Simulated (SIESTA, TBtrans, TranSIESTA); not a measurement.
# Green-function transport: 4 layers of NaF(001) between Li(100) leads (relaxed at zero bias, lead layers held)

Wanted: T(E) and the current-voltage curve of 4 layers of NaF(001) between Li(100) leads (relaxed at zero bias, lead layers held). The current runs along the third cell vector; the first and last atoms are layers of the leads.

Method: PBE, numerical atomic orbitals (DZP), PseudoDojo norm-conserving files converted to PSML; Green functions with half-infinite leads, in the first sound run; inputs show where later runs differ, in SIESTA 5.4.2, TranSIESTA 5.4.2 and TBtrans 5.4.2.

### 1. Starting point

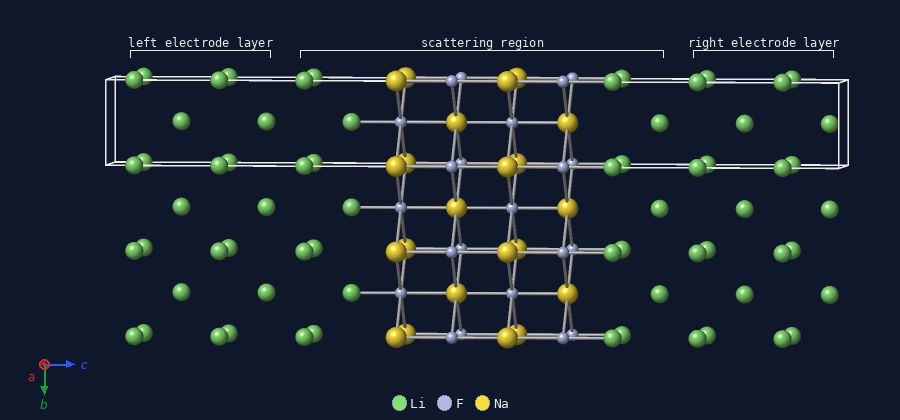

Start, viewed from the side, with the c axis across the page; lithium green, fluorine light blue, sodium yellow. 1×3×1 cells are drawn. Some periodic images of atoms are drawn too.

The cell holds 20 atoms: 12 Li, 4 F and 4 Na. Cell: a = 3.440 Å, b = 3.440 Å, c = 29.670 Å, α = 90.0°, β = 90.0°, γ = 90.0°. Regions: left electrode layer, 4 atoms (4 Li); scattering region, 12 atoms (4 Li, 4 F and 4 Na); right electrode layer, 4 atoms (4 Li). The structure's axis is c.

### 2. Relaxing the channel

Contact distances set the coupling to the leads, so they are relaxed before any transport step; the lead layers are held so that they stay copies of the electrode cell.

RELAX.fdf

```
SystemLabel RELAX
NumberOfAtoms 20
NumberOfSpecies 3
%block ChemicalSpeciesLabel
  1 3 Li
  2 9 F
  3 11 Na
%endblock ChemicalSpeciesLabel
LatticeConstant 1.0 Ang
%block LatticeVectors
  3.440000 0.000000 0.000000
  0.000000 3.440000 0.000000
  0.000000 0.000000 29.670000
%endblock LatticeVectors
AtomicCoordinatesFormat Ang
%block AtomicCoordinatesAndAtomicSpecies
  0.000000 0.000000 0.860000 1
  1.720000 1.720000 2.580000 1
  0.000000 0.000000 4.300000 1
  1.720000 1.720000 6.020000 1
  0.000000 0.000000 7.740000 1
  1.720000 1.720000 9.460000 1
  1.720000 1.720000 11.460000 2
  0.000000 0.000000 11.460000 3
  0.000000 0.000000 13.710000 2
  1.720000 1.720000 13.710000 3
  1.720000 1.720000 15.960000 2
  0.000000 0.000000 15.960000 3
  0.000000 0.000000 18.210000 2
  1.720000 1.720000 18.210000 3
  0.000000 0.000000 20.210000 1
  1.720000 1.720000 21.930000 1
  0.000000 0.000000 23.650000 1
  1.720000 1.720000 25.370000 1
  0.000000 0.000000 27.090000 1
  1.720000 1.720000 28.810000 1
%endblock AtomicCoordinatesAndAtomicSpecies
XC.Functional GGA
XC.Authors PBE
PAO.BasisSize DZP
PAO.EnergyShift 0.01 Ry
PAO.SplitNorm 0.15
Mesh.Cutoff 300 Ry
ElectronicTemperature 800 K
Spin non-polarized
MaxSCFIterations 100
SCF.MustConverge false
SCF.DM.Tolerance 0.0002
SCF.H.Tolerance 0.002 eV
SCF.Mixer.Method Pulay
SCF.Mixer.Weight 0.05
SCF.Mixer.History 10
WriteMullikenPop 1
PAO.Polarization.NonPerturbative true
%block kgrid.MonkhorstPack
  8 0 0 0.0
  0 8 0 0.0
  0 0 2 0.0
%endblock kgrid.MonkhorstPack
Diag.ParallelOverK true
MD.TypeOfRun Broyden
MD.Steps 40
MD.MaxForceTol 0.05 eV/Ang
MD.MaxDispl 0.15 Ang
Geometry.Must.Converge false
WriteForces true
WriteMDXmol true
%block Geometry.Constraints
  atom [1 -- 4]
  atom [17 -- 20]
%endblock Geometry.Constraints
```

Launch:

```sh
$ OMP_NUM_THREADS=1 mpirun -n 4 siesta RELAX.fdf > relax.out
```

The log of the run:

```text
[set-up: chosen lines alone; mixer, timer, moment and ruler lines and repeats of a warning are left out throughout]
                           *  WELCOME TO SIESTA  *
reinit: Reading from file RELAX.fdf
reinit: System Label: RELAX
Semicore shell(s) with  2 electrons included in the valence for Li
Semicore shell(s) with  8 electrons included in the valence for Na
%block PAO.Basis                 # Define Basis set
# WARNING: This information might be incomplete!
Li                    3                    # Species label, number of l-shells
 n=1   0   1                         # n, l, Nzeta
   2.447
   1.000
 n=2   0   2                         # n, l, Nzeta
   8.986      6.783
   1.000      1.000
 n=2   1   1                         # n, l, Nzeta
   8.986
   1.000
F                     3                    # Species label, number of l-shells
 n=2   0   2                         # n, l, Nzeta
   3.215      2.050
   1.000      1.000
 n=2   1   2                         # n, l, Nzeta
   3.929      2.489
   1.000      1.000
 n=3   2   1                         # n, l, Nzeta
   3.929
   1.000
Na                    4                    # Species label, number of l-shells
 n=2   0   1                         # n, l, Nzeta
   2.609
   1.000
 n=3   0   2                         # n, l, Nzeta
   8.808      6.635
   1.000      1.000
 n=2   1   1                         # n, l, Nzeta
   3.003
   1.000
 n=3   1   1                         # n, l, Nzeta
   8.808
   1.000
%endblock PAO.Basis
siesta: System type = bulk
initatomlists: Number of atoms, orbitals, and projectors:     20   160   180
redata: Spin configuration                          = none
redata: Mesh Cutoff                                 =   300.0000 Ry
redata: Max. number of SCF Iter                     =      100
Total number of electrons:   100.000000
siesta: k-grid: Number of k-points = 77
  [ 1 -- 4 ]
  [ 17 -- 20 ]
                        Begin Broyden opt. move =      0
Attempting to read DM from file... Failed...
InitMesh: MESH = 36 x 36 x 320 = 414720
InitMesh: Mesh cutoff (required, used) =   300.000   302.684 Ry
[...]
iscf     Eharris(eV)        E_KS(eV)     FreeEng(eV)     dDmax    Ef(eV) dHmax(eV)
   scf:    1    -9978.856674   -10009.723453   -10009.795455  0.712977 -5.896943 17.749861
   scf:    2    -9992.990176   -10010.655489   -10010.736482  0.060907 -5.619090 15.870744
   scf:    3   -10014.107893   -10015.592012   -10015.662678  0.035403 -5.661591  7.988573
   scf:    4   -10016.844739   -10016.587241   -10016.657991  0.053937 -5.476861  2.782130
   scf:    5   -10013.679811   -10016.019871   -10016.093427  0.056994 -5.461899  7.446509
   scf:    6   -10016.332666   -10017.097661   -10017.172639  0.045808 -5.281274  2.242773
   scf:    7   -10017.195374   -10017.154387   -10017.228293  0.012845 -5.290773  1.792341
   scf:    8   -10016.278321   -10016.997037   -10017.070534  0.016980 -5.327535  3.143308
   scf:    9   -10017.062142   -10017.223558   -10017.297889  0.010731 -5.277144  1.040283
   scf:   10   -10017.219949   -10017.221832   -10017.296155  0.000676 -5.275671  1.061109
   scf:   11   -10017.227743   -10017.224993   -10017.299278  0.001720 -5.274884  0.949596
   scf:   12   -10017.150475   -10017.225000   -10017.298590  0.005106 -5.318162  0.979448
[... 86 or more further cycles, with the geometry moves between them ...]
   scf:    2    -8854.887133    -9634.065078    -9634.096595  0.273392 -6.876095144.270864
   scf:    3   -10036.567683   -10017.200666   -10017.275164  0.267356 -5.210917  1.809782
   scf:    4   -10017.225695   -10017.269452   -10017.344287  0.004664 -5.196328  0.579102
   scf:    5   -10017.270680   -10017.275053   -10017.349556  0.001735 -5.217295  0.206928
   scf:    6   -10017.275946   -10017.275555   -10017.350066  0.000217 -5.217872  0.135883
   scf:    7   -10017.223305   -10017.259792   -10017.334442  0.002833 -5.226615  0.855435
   scf:    8   -10017.278600   -10017.275789   -10017.350434  0.002021 -5.223867  0.073458
   scf:    9   -10017.274861   -10017.275407   -10017.350083  0.000264 -5.221956  0.152038
   scf:   10   -10017.276038   -10017.275864   -10017.350537  0.000346 -5.221074  0.041047
mix: Pulay -- inversion failed, > SVD [rank/size] 4 / 9
   scf:   11   -10017.275879   -10017.275872   -10017.350546  0.000081 -5.222002  0.033582
   scf:   12   -10017.275725   -10017.275863   -10017.350527  0.000199 -5.223242  0.043116
   scf:   13   -10017.275892   -10017.275898   -10017.350571  0.000101 -5.222692  0.000830
SCF Convergence by DM+H criterion
max |DM_out - DM_in|         :     0.0001009150
max |H_out - H_in|      (eV) :     0.0008303138
SCF cycle converged after 13 iterations
[...]
siesta: E_KS(eV) =           -10017.2759
[...]
Max    0.033116    constrained
[...]
outcoor: Relaxed atomic coordinates (Ang):
[...]
siesta: Final energy (eV):
siesta:  Band Struct. =   -3050.885668
siesta:       Kinetic =    6507.912533
siesta:       Hartree =   24911.188657
siesta:         Edftu =       0.000000
siesta:       Eso     =       0.000000
siesta:    Ext. field =       0.000000
siesta:         Exch. =   -1799.985115
siesta:         Corr. =    -103.782231
siesta:     Bulk bias =       0.000000
siesta:   Exch.-corr. =   -1903.767345
siesta:  Ion-electron =  -57024.695139
siesta:       Ion-ion =   17492.085396
siesta:       Ekinion =       0.000000
siesta: D3 dispersion =       0.000000
siesta:         Total =  -10017.275898
siesta:         Fermi =      -5.222692
[...]
WARNING: BASIS_ENTHALPY and BASIS_HARRIS_ENTHALPY files are deprecated. They will be removed in future releases.
[...]
Mulliken Atomic Populations:
Atom #   charge [q] valence [e]  Species
     1    -0.000012    3.000012  Li
     2     0.006934    2.993066  Li
     3    -0.003172    3.003172  Li
     4     0.034821    2.965179  Li
     5    -0.028380    3.028380  Li
     6     0.062778    2.937222  Li
     7    -0.405694    7.405694  F
     8     0.415638    8.584362  Na
     9    -0.437070    7.437070  F
    10     0.354156    8.645844  Na
    11    -0.437070    7.437070  F
    12     0.354156    8.645844  Na
    13    -0.405694    7.405694  F
    14     0.415639    8.584361  Na
    15     0.062778    2.937222  Li
    16    -0.028380    3.028380  Li
    17     0.034821    2.965179  Li
    18    -0.003172    3.003172  Li
    19     0.006934    2.993066  Li
    20    -0.000012    3.000012  Li
--------------------
 Total     0.000000
[...]
Job completed
Job completed
```

It took 3 min on 4 MPI ranks of Arm Neoverse V1, shared host; peak memory 0.95 GiB.

Relaxation path:

| step | energy less that of the first step (eV) |
| --- | --- |
| 1 | 0.0000 |
| 2 | -0.0076 |
| 3 | -0.0252 |
| 4 | -0.0291 |
| 5 | -0.0298 |
| 6 | -0.0247 |
| 7 | -0.0288 |
| 8 | -0.0280 |

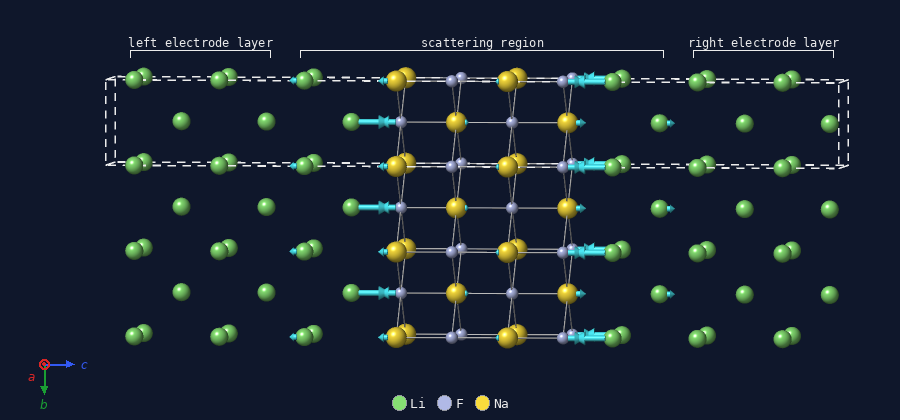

Displacements in the relaxation, exaggerated; the longest in the cell stands for 0.06 Å. 1×3×1 cells are drawn. Some periodic images of atoms are drawn too.

The atoms that moved most (Å):

| atom | dx | dy | dz | length |
| --- | --- | --- | --- | --- |
| Li6 | 0.000 | 0.000 | 0.060 | 0.060 |
| Li15 | 0.000 | 0.000 | -0.060 | 0.060 |
| F13 | 0.000 | 0.000 | 0.032 | 0.032 |
| F7 | 0.000 | 0.000 | -0.032 | 0.032 |
| Na14 | 0.000 | 0.000 | 0.018 | 0.018 |
| Na8 | 0.000 | 0.000 | -0.018 | 0.018 |
| Li5 | 0.000 | 0.000 | -0.015 | 0.015 |
| Li16 | 0.000 | 0.000 | 0.015 | 0.015 |

The relaxed structure:

```xyz
20
Lattice="3.4400 0.0000 0.0000 0.0000 3.4400 0.0000 0.0000 0.0000 29.6700" Properties=species:S:1:pos:R:3 pbc="T T T"
Li    0.0000    0.0000    0.8600
Li    1.7200    1.7200    2.5800
Li    0.0000    0.0000    4.3000
Li    1.7200    1.7200    6.0200
Li    0.0000    0.0000    7.7254
Li    1.7200    1.7200    9.5203
F     1.7200    1.7200   11.4278
Na    0.0000    0.0000   11.4418
F     0.0000    0.0000   13.7070
Na    1.7200    1.7200   13.7167
F     1.7200    1.7200   15.9630
Na    0.0000    0.0000   15.9533
F     0.0000    0.0000   18.2422
Na    1.7200    1.7200   18.2282
Li    0.0000    0.0000   20.1497
Li    1.7200    1.7200   21.9446
Li    0.0000    0.0000   23.6500
Li    1.7200    1.7200   25.3700
Li    0.0000    0.0000   27.0900
Li    1.7200    1.7200   28.8100
```

This step gave:

```yaml
free_energy: -10017.3506 eV
fermi_energy: -5.223 eV
orbitals: 160
largest_force_component_on_a_free_atom: 0.03312 eV/Å
geometry_steps: 9
```

The path lists 8 of the run's 9 geometries; the energy of the last one is missing from the table. From the first geometry to the last the energy changes by -0.0315 eV.

### 3. Bulk run of the lead

This step: PBE, numerical atomic orbitals (DZP), PseudoDojo norm-conserving files converted to PSML; periodic bulk run (SIESTA 5.4.2).

System of this step: principal layer of the lead. The cell holds 4 atoms: 4 Li. Its edges and angles: a = 3.440 Å, b = 3.440 Å, c = 6.880 Å, α = 90.0°, β = 90.0°, γ = 90.0°. The structure's axis is c.

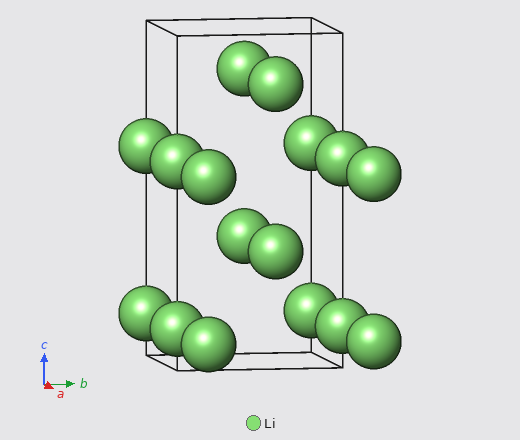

The cell of this step (lithium green). 2×1×1 cells are drawn. Some periodic images of atoms are drawn too.

The half-infinite leads enter through self-energies, which come from the Hamiltonian of one bulk principal layer. This run also gives the lead's Fermi level, to which the junction is matched.

ELEC.fdf

```
SystemLabel ELEC
NumberOfAtoms 4
NumberOfSpecies 3
%block ChemicalSpeciesLabel
  1 3 Li
  2 9 F
  3 11 Na
%endblock ChemicalSpeciesLabel
LatticeConstant 1.0 Ang
%block LatticeVectors
  3.440000 0.000000 0.000000
  0.000000 3.440000 0.000000
  0.000000 0.000000 6.880000
%endblock LatticeVectors
AtomicCoordinatesFormat Ang
%block AtomicCoordinatesAndAtomicSpecies
  0.000000 0.000000 0.860000 1
  1.720000 1.720000 2.580000 1
  0.000000 0.000000 4.300000 1
  1.720000 1.720000 6.020000 1
%endblock AtomicCoordinatesAndAtomicSpecies
XC.Functional GGA
XC.Authors PBE
PAO.BasisSize DZP
PAO.EnergyShift 0.01 Ry
PAO.SplitNorm 0.15
Mesh.Cutoff 300 Ry
ElectronicTemperature 300 K
Spin non-polarized
MaxSCFIterations 200
SCF.MustConverge true
SCF.DM.Tolerance 0.0001
SCF.H.Tolerance 0.001 eV
SCF.Mixer.Method Pulay
SCF.Mixer.Weight 0.05
SCF.Mixer.History 10
WriteMullikenPop 1
PAO.Polarization.NonPerturbative true
%block kgrid.MonkhorstPack
  8 0 0 0.0
  0 8 0 0.0
  0 0 14 0.0
%endblock kgrid.MonkhorstPack
Diag.ParallelOverK true
TS.HS.Save true
TS.DE.Save true
```

Launch:

```sh
$ OMP_NUM_THREADS=1 mpirun -n 4 siesta ELEC.fdf > main.lead.out
```

The log of the run:

```text
[set-up: chosen lines alone; mixer, timer, moment and ruler lines and repeats of a warning are left out throughout]
                           *  WELCOME TO SIESTA  *
reinit: Reading from file ELEC.fdf
reinit: System Label: ELEC
Semicore shell(s) with  2 electrons included in the valence for Li
Semicore shell(s) with  8 electrons included in the valence for Na
%block PAO.Basis                 # Define Basis set
# WARNING: This information might be incomplete!
Li                    3                    # Species label, number of l-shells
 n=1   0   1                         # n, l, Nzeta
   2.447
   1.000
 n=2   0   2                         # n, l, Nzeta
   8.986      6.783
   1.000      1.000
 n=2   1   1                         # n, l, Nzeta
   8.986
   1.000
F                     3                    # Species label, number of l-shells
 n=2   0   2                         # n, l, Nzeta
   3.215      2.050
   1.000      1.000
 n=2   1   2                         # n, l, Nzeta
   3.929      2.489
   1.000      1.000
 n=3   2   1                         # n, l, Nzeta
   3.929
   1.000
Na                    4                    # Species label, number of l-shells
 n=2   0   1                         # n, l, Nzeta
   2.609
   1.000
 n=3   0   2                         # n, l, Nzeta
   8.808      6.635
   1.000      1.000
 n=2   1   1                         # n, l, Nzeta
   3.003
   1.000
 n=3   1   1                         # n, l, Nzeta
   8.808
   1.000
%endblock PAO.Basis
siesta: System type = bulk
initatomlists: Number of atoms, orbitals, and projectors:      4    24    32
redata: Spin configuration                          = none
redata: Mesh Cutoff                                 =   300.0000 Ry
redata: Max. number of SCF Iter                     =      200
Total number of electrons:    12.000000
siesta: k-grid: Number of k-points = 488
Attempting to read DM from file... Failed...
InitMesh: MESH = 36 x 36 x 72 = 93312
InitMesh: Mesh cutoff (required, used) =   300.000   302.684 Ry
[...]
iscf     Eharris(eV)        E_KS(eV)     FreeEng(eV)     dDmax    Ef(eV) dHmax(eV)
   scf:    1     -775.503993     -783.424297     -783.428122  0.734525 -6.026733  0.392562
   scf:    2     -783.424451     -783.424374     -783.428200  0.000375 -6.027466  0.371778
   scf:    3     -783.425646     -783.425030     -783.428878  0.006798 -6.040591  0.000375
   scf:    4     -783.425029     -783.425029     -783.428878  0.000157 -6.040906  0.001675
   scf:    5     -783.425030     -783.425030     -783.428878  0.000037 -6.040877  0.000241
SCF Convergence by DM+H criterion
max |DM_out - DM_in|         :     0.0000366304
max |H_out - H_in|      (eV) :     0.0002410215
SCF cycle converged after 5 iterations
[...]
siesta: E_KS(eV) =             -783.4250
[...]
Max    0.000000    constrained
[...]
siesta: Final energy (eV):
siesta:  Band Struct. =    -450.818310
siesta:       Kinetic =     568.388600
siesta:       Hartree =     195.345214
siesta:         Edftu =       0.000000
siesta:       Eso     =       0.000000
siesta:    Ext. field =       0.000000
siesta:         Exch. =    -171.618235
siesta:         Corr. =     -10.050564
siesta:     Bulk bias =       0.000000
siesta:   Exch.-corr. =    -181.668799
siesta:  Ion-electron =   -1176.336244
siesta:       Ion-ion =    -189.153801
siesta:       Ekinion =       0.000000
siesta: D3 dispersion =       0.000000
siesta:         Total =    -783.425030
siesta:         Fermi =      -6.040877
[...]
WARNING: BASIS_ENTHALPY and BASIS_HARRIS_ENTHALPY files are deprecated. They will be removed in future releases.
[...]
Mulliken Atomic Populations:
Atom #   charge [q] valence [e]  Species
     1     0.000000    3.000000  Li
     2    -0.000000    3.000000  Li
     3     0.000000    3.000000  Li
     4    -0.000000    3.000000  Li
--------------------
 Total     0.000000
[...]
Job completed
Job completed
```

Run time: 4.1 s. Hardware: 4 MPI ranks; peak memory 0.71 GiB.

Numbers from this step:

```yaml
free_energy: -783.4289 eV
fermi_energy: -6.041 eV
orbitals: 24
largest_coupling_past_the_next_principal_layer: 0.002195 eV
```

SIESTA lists orbital radii in bohr. The longest on the lead's atoms, 8.99 bohr, is 4.76 Å, so two such orbitals overlap up to 9.51 Å; the nearest atoms of layers two apart are 8.94 Å apart. The projectors of the pseudopotentials let the Hamiltonian reach a little farther than the overlap.

The open system couples each principal layer to its neighbours alone. The stored Hamiltonian's elements past the next layer are 0.0022 eV at most, small enough to leave out.

(Continued in part 2 of 3.)

[Logs are printed without paths, hosts, clocks, repeated set-up lines and the standing remarks that a program may print on its own settings, such as how far it seeks lower states.]

[Hosts, paths, dates, database ids (printed as entryN), source tags and the programs' standing remarks are cut or masked in the printed files.]

[The hand estimate by Mott's formula is printed only where it lies within 25 % of the full integral.]
